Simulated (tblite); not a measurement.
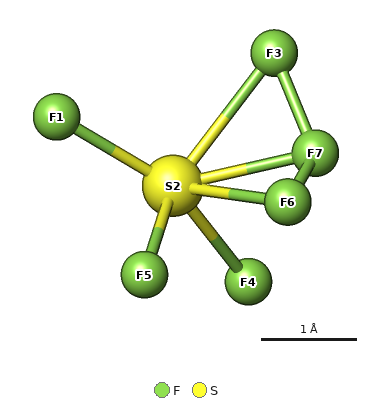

Fig. 1: The input geometry (ball-and-stick view, seen at a tilt; atoms are numbered from 1 in the order of the input). Bond lengths as drawn: F–F 1.14 to 1.19 Å and F–S 1.53 to 1.78 Å.

**Geometry relaxation, with input and output: SF6**

SF6 (sulfur hexafluoride), computed with GFN2-xTB geometry optimisation, gas phase (tblite 0.8.0).

The program's output:
```
step      E/eV     max force
  0    -832.17118   66.327
  1    -849.25733   20.699
  2    -854.84635   10.503
  3    -857.20457    4.152
  4    -858.12750    1.794
  5    -858.52422    0.753
  6    -858.62014    0.833
  7    -858.66555    1.002
  8    -858.72870    0.975
  9    -858.78925    0.693
 10    -858.83397    0.945
 11    -858.88102    1.017
 12    -858.92867    0.893
 13    -858.96264    0.752
 14    -859.02625    1.158
 15    -859.13525    1.463
 16    -859.29860    1.910
 17    -859.57384    2.455
 18    -859.28416    6.071
 19    -859.91835    4.987
 20    -860.44491    2.460
 21    -861.37638    2.084
 22    -861.85161    2.456
 23    -862.12345    1.863
 24    -862.59547    1.602
 25    -862.72969    1.422
 26    -862.89900    1.095
 27    -863.06544    1.453
 28    -863.28959    1.757
 29    -863.58878    1.823
 30    -863.77925    1.179
 31    -863.92446    1.144
 32    -863.97139    0.917
 33    -864.06262    0.761
 34    -864.08116    0.428
 35    -864.09426    0.286
 36    -864.09925    0.179
 37    -864.10155    0.099
 38    -864.10237    0.091
 39    -864.10270    0.043
 40    -864.10284    0.031
 41    -864.10291    0.038
 42    -864.10296    0.036
 43    -864.10299    0.022
 44    -864.10300    0.013
 45    -864.10301    0.007
 46    -864.10301    0.006
 47    -864.10301    0.004
```

Trajectory as extended XYZ (Å, eV, eV/Å), 12 frames, from step=0 to step=47:
```
7
Properties=species:S:1:pos:R:3:forces:R:3 step=0 energy=-832.17118
F    -1.3347   -0.4320   -1.1489   -7.5920  -0.9060  -2.2560
S     0.0432   -0.0964   -0.5638    2.9980  -2.2410  -9.4410
F    -0.3990    1.4752    0.0846  -36.6850  41.8140 -36.1250
F     1.7414    0.0593   -0.6377    3.4980   0.4550   0.5320
F    -0.2814   -1.5548    0.2238   -0.4760  -8.1690  -4.3620
F    -0.0610   -0.1976    1.2113   -3.5610 -12.2040  20.3090
F     0.3047    0.7659    0.7223   41.8180 -18.7490  31.3420
7
Properties=species:S:1:pos:R:3:forces:R:3 step=4 energy=-858.12750
F    -1.5155   -0.4158   -1.2449   -0.4600   0.1850  -0.4080
S     0.0002   -0.1076   -0.6951   -0.4180  -0.6750   0.2170
F    -0.6435    1.4406   -0.2348   -0.0830  -0.3890  -1.1190
F     1.7691    0.0204   -0.6778   -0.6770  -0.2450  -0.2140
F    -0.2092   -1.6955   -0.0079    0.8460   0.6810  -0.7750
F    -0.1939   -0.0944    1.5718   -0.0810   0.3120   0.7380
F     0.8061    0.8719    1.1802    0.8720   0.1300   1.5620
7
Properties=species:S:1:pos:R:3:forces:R:3 step=8 energy=-858.72870
F    -1.6216   -0.4159   -1.3294    0.1180  -0.2770   0.0610
S    -0.0718   -0.1584   -0.7050   -0.1930  -0.0690   0.2520
F    -0.6496    1.3563   -0.3954    0.1820   0.9550  -0.0790
F     1.6615   -0.0329   -0.7193   -0.3030  -0.0140   0.0090
F    -0.0628   -1.7224   -0.1688    0.2210  -0.5050  -0.0670
F    -0.2619    0.0085    1.7357    0.1190   0.0250  -0.2420
F     1.0197    0.9845    1.4739   -0.1430  -0.1160   0.0660
7
Properties=species:S:1:pos:R:3:forces:R:3 step=12 energy=-858.92867
F    -1.6327   -0.4937   -1.3545    0.0780   0.0300   0.1140
S    -0.1645   -0.1820   -0.5855    0.0840   0.2360   0.7790
F    -0.5365    1.5072   -0.4771    0.2360  -0.7690  -0.3880
F     1.5059   -0.0548   -0.7404   -0.0550   0.2090  -0.0950
F     0.0651   -1.8360   -0.2654   -0.2130   0.4920  -0.2590
F    -0.2652    0.0511    1.7260   -0.2410  -0.2540  -0.0110
F     1.0412    1.0279    1.5887    0.1110   0.0560  -0.1410
7
Properties=species:S:1:pos:R:3:forces:R:3 step=17 energy=-859.57384
F    -1.4893   -0.4763   -1.1883   -0.1890   0.9860   1.2050
S    -0.1541   -0.0854   -0.0343    1.6930   0.6270  -0.5920
F    -0.3928    1.3071   -0.8159   -0.3310   1.7770   0.4710
F     1.4190    0.1113   -0.8033   -0.9070  -0.8670   0.3600
F    -0.0356   -1.6656   -0.4345    1.5270  -1.1830   1.5150
F    -0.5087   -0.2239    1.7062   -1.5150  -1.1530  -1.4360
F     1.1748    1.0525    1.4618   -0.2790  -0.1880  -1.5230
7
Properties=species:S:1:pos:R:3:forces:R:3 step=21 energy=-861.37638
F    -1.4137   -0.4178   -1.0772    0.3330   1.0510   0.7970
S    -0.0533   -0.0511   -0.0575    0.7840   1.1610   1.5100
F    -0.3576    1.4428   -0.6793   -0.3280   0.2660   0.3780
F     1.4040    0.1097   -0.7719    0.0470  -1.1350  -1.1460
F    -0.0360   -1.7005   -0.2441    1.5810   0.0660   0.7540
F    -0.5710   -0.3768    1.5284   -1.2360  -0.3960  -0.9080
F     1.0409    1.0135    1.1932   -1.1820  -1.0130  -1.3850
7
Properties=species:S:1:pos:R:3:forces:R:3 step=25 energy=-862.72969
F    -1.3183   -0.2789   -0.9108   -0.0480  -0.5920  -0.0260
S    -0.0036    0.0073    0.0001    0.2860  -0.1760   0.0920
F    -0.3465    1.5699   -0.5865    0.1810  -0.7870   0.4900
F     1.3322   -0.0399   -0.9304   -0.2350   0.4300  -0.4730
F     0.2304   -1.7094   -0.1090    0.0440   1.3690   0.3830
F    -0.8019   -0.4506    1.3824   -0.2040   0.8200  -0.5520
F     0.9211    0.9212    1.0459   -0.0240  -1.0650   0.0860
7
Properties=species:S:1:pos:R:3:forces:R:3 step=29 energy=-863.58878
F    -1.2804   -0.4264   -0.8977    0.8230  -0.1590  -0.8950
S     0.0089    0.0157   -0.0430   -0.1820  -0.2720   0.1870
F    -0.3507    1.4959   -0.3552   -0.0510   0.8070  -0.2090
F     1.1883    0.0028   -1.2344   -1.3410   0.9330   0.6780
F     0.4949   -1.4383    0.1161   -0.2330  -1.6850   0.6560
F    -1.0216   -0.1180    1.1882   -0.2970   0.0000  -0.0250
F     0.9739    0.4878    1.1176    1.2810   0.3770  -0.3930
7
Properties=species:S:1:pos:R:3:forces:R:3 step=34 energy=-864.08116
F    -1.1351   -0.4702   -1.0209   -0.0160  -0.1120  -0.1720
S    -0.0038   -0.0080   -0.0165    0.2870   0.2730   0.1610
F    -0.3625    1.5121   -0.2918   -0.3330   0.1800   0.1340
F     1.0525    0.1139   -1.2105   -0.0480  -0.3480   0.0880
F     0.4260   -1.5226    0.2334   -0.1400   0.1200  -0.0490
F    -1.0705   -0.0713    1.1760    0.2030  -0.0440  -0.1750
F     1.1067    0.4658    1.0219    0.0460  -0.0690   0.0130
7
Properties=species:S:1:pos:R:3:forces:R:3 step=38 energy=-864.10237
F    -1.1176   -0.4661   -1.0445    0.0110   0.0170   0.0380
S     0.0024    0.0023   -0.0143   -0.0330  -0.0330  -0.0780
F    -0.3983    1.5198   -0.2684   -0.0070   0.0160  -0.0300
F     1.0583    0.0805   -1.2019   -0.0010   0.0160   0.0170
F     0.4030   -1.5187    0.2342   -0.0150   0.0610   0.0390
F    -1.0519   -0.0723    1.1732   -0.0210  -0.0500  -0.0040
F     1.1173    0.4741    1.0135    0.0650  -0.0270   0.0200
7
Properties=species:S:1:pos:R:3:forces:R:3 step=42 energy=-864.10296
F    -1.1172   -0.4655   -1.0429   -0.0100  -0.0010  -0.0090
S     0.0019    0.0026   -0.0154    0.0030  -0.0020   0.0020
F    -0.3975    1.5195   -0.2690   -0.0140   0.0290  -0.0150
F     1.0573    0.0819   -1.2020    0.0060   0.0000  -0.0040
F     0.4024   -1.5147    0.2390    0.0030  -0.0080   0.0080
F    -1.0546   -0.0761    1.1703    0.0020  -0.0070   0.0070
F     1.1211    0.4719    1.0116    0.0100  -0.0100   0.0110
7
Properties=species:S:1:pos:R:3:forces:R:3 step=47 energy=-864.10301
F    -1.1179   -0.4652   -1.0434    0.0010  -0.0010   0.0020
S     0.0019    0.0027   -0.0155    0.0010   0.0030   0.0000
F    -0.3983    1.5207   -0.2705   -0.0020  -0.0020   0.0000
F     1.0577    0.0816   -1.2022    0.0020   0.0010   0.0010
F     0.4027   -1.5150    0.2398   -0.0020   0.0000   0.0000
F    -1.0542   -0.0768    1.1711    0.0010   0.0010  -0.0010
F     1.1215    0.4714    1.0124   -0.0010  -0.0030  -0.0020
```

This output came from the following input.

The input:
```
{"job": {"xc": "GFN2-xTB", "basis": "xTB", "kind": "relax"}, "charge": 0, "multiplicity": 1}
F     -1.334700    -0.432000    -1.148900
S      0.043200    -0.096400    -0.563800
F     -0.399000     1.475200     0.084600
F      1.741400     0.059300    -0.637700
F     -0.281400    -1.554800     0.223800
F     -0.061000    -0.197600     1.211300
F      0.304700     0.765900     0.722300
```

The first line tells a small driver script what to run in tblite; the rest is the geometry in Å.

Launch command:
```bash
OMP_NUM_THREADS=1 python <driver script> task.json out
```

Key numbers:

- outcome: converged
- total energy: −864.1030 eV
- hardware: 1 CPU thread, shared host
- peak memory: 0.18 GiB

Cost: the GFN2-xTB geometry optimisation behind this (7 atoms in its input) took 0.43 s of wall time on one thread of Arm Neoverse N1. The machine was shared, so the time is rough.
